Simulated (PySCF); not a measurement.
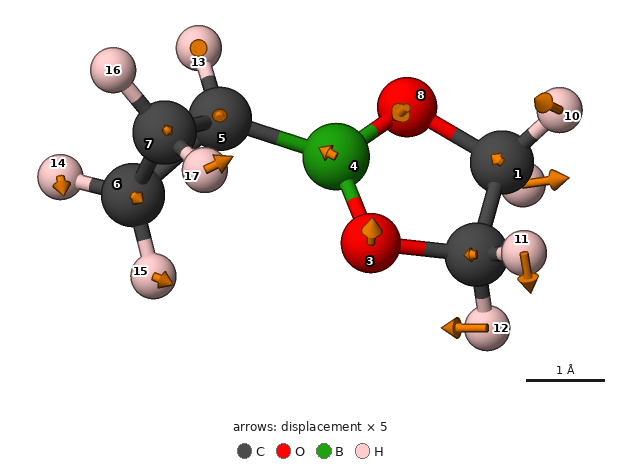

This is a relaxation of C₅H₉BO₂. The starting structure is drawn; orange arrows show the displacements, magnified 5 times. The two geometries are superimposed by the best rigid fit.

A ball-and-stick model, seen at a tilt.

The start comes from GFN2-xTB. Its atoms were then displaced at random by about 0.01 Å.

These are results of PySCF 2.14.0, density-fitted response routines, PBE0-D3(BJ)/def2-SVP geometry optimisation, gas phase, not measurements. 

### Atoms of which element are displaced furthest, and by how much?

Hydrogen: up to 0.14 Å, against 0.09 Å for oxygen.

### What happened in the run?

An H atom moves most after the best rigid fit: 0.14 Å. By element the largest moves are H 0.14 Å, O 0.09 Å, B 0.05 Å, C 0.04 Å. Some distances before and after: B–C 1.591 → 1.545 Å, C–H 1.064 → 1.093 Å, C–H 1.085 → 1.103 Å, B–O 1.357 → 1.372 Å. Among the angles between lasting bonds that change: O–C–H 105.8° → 109.8°, C–C–H 114.6° → 112.2°, B–C–C 121.1° → 118.7°. Over 9 geometry steps the energy falls by 2.45 kcal/mol.

The PBE0-D3(BJ)/def2-SVP geometry optimisation behind this (17 atoms in its input) needed 2.9 min (wall time) on one thread of Arm Neoverse N1, with a peak memory of 0.63 GiB. The host was shared with other jobs, which can slow a run.
